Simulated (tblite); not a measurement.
## Frequency calculation, with input and output: C₆H₅O₃

The run: frequency calculation of C₆H₅O₃, multiplicity 2, SMILES [O]Cc1cc(=O)cco1. Method and program: GFN2-xTB harmonic vibrations, gas phase (tblite 0.8.0).

It belongs to a series of runs on one base structure; here: H removed from O.

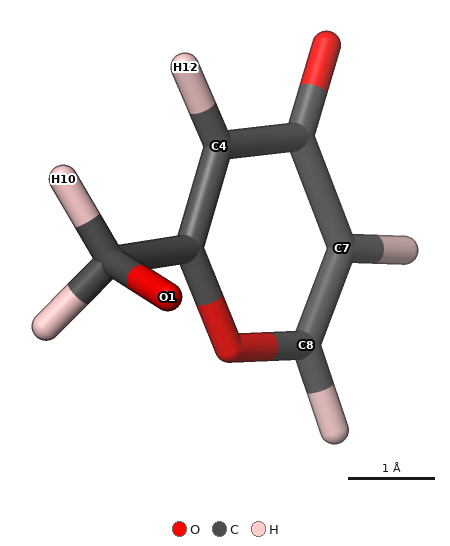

Fig. 1: The structure (stick view, seen at a tilt; atoms are numbered from 1 in the order of the input).

### Input file
```
{"job": {"kind": "ir", "xc": "GFN2-xTB", "basis": "xTB"}, "charge": 0, "multiplicity": 2}
O     -2.625123    -0.331116     1.339669
C     -2.209248    -0.368561     0.096207
C     -0.684657    -0.178203    -0.013824
C     -0.135676     0.943780    -0.506715
C      1.316931     1.138325    -0.510032
O      1.850460     2.125538    -0.975800
C      2.025407     0.020342     0.101449
C      1.356648    -1.047801     0.562418
O      0.028338    -1.185028     0.503131
H     -2.719705     0.352982    -0.576967
H     -2.390641    -1.382675    -0.330559
H     -0.742539     1.737707    -0.909476
H      3.098767     0.078828     0.167529
H      1.830361    -1.904590     1.020847
```

The first line tells a small driver script what to run in tblite; the rest is the geometry in Å.

Launch command:
```bash
OMP_NUM_THREADS=1 python <driver script> task.json out
```

### What the program printed
```
mode    cm-1     km/mol
  1      27.2     16.14
  2     114.0      4.60
  3     142.8     10.24
  4     243.7      0.76
  5     291.3      4.81
  6     403.9      3.18
  7     453.0     23.17
  8     482.8      7.34
  9     512.2      6.18
 10     614.9     21.38
 11     681.5     12.71
 12     734.9      5.56
 13     824.7     14.93
 14     828.3     42.38
 15     847.2     20.33
 16     889.4      0.27
 17     912.8      9.71
 18     949.8     62.34
 19    1007.0    254.74
 20    1052.6     31.87
 21    1104.4     13.39
 22    1137.2    228.45
 23    1179.3     36.69
 24    1201.8     81.93
 25    1219.3     47.13
 26    1307.9     31.22
 27    1318.6     19.53
 28    1345.9     11.59
 29    1578.0     20.12
 30    1614.6    288.53
 31    1694.2    297.45
 32    2647.2      4.28
 33    2741.8     48.40
 34    3078.8      0.85
 35    3119.8      0.90
 36    3126.1      0.65
```

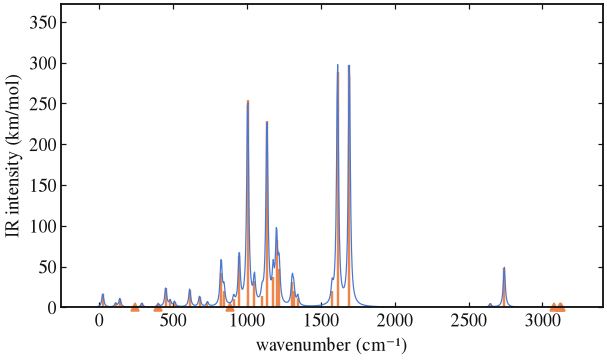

Fig. 2: Harmonic infrared spectrum, unscaled: sticks (degenerate modes added up, dark ones marked on the axis) with a Lorentzian envelope of 16 cm⁻¹ full width, scaled to the tallest stick. 36 modes from 27 to 3126 cm⁻¹, none imaginary. The strongest line is at 1694 cm⁻¹ (297 km/mol).

### Key numbers

| quantity | value |
| --- | --- |
| outcome | converged |
| total energy | −747.4088 eV |
| zero-point energy | 59.2260 kcal/mol |
| hardware | 1 CPU thread, shared host |
| peak memory | 0.18 GiB |

The GFN2-xTB harmonic vibrations run behind this (14 atoms in its input) took 0.36 s (wall time) on one thread of Arm Neoverse V2. The machine was shared with other jobs.
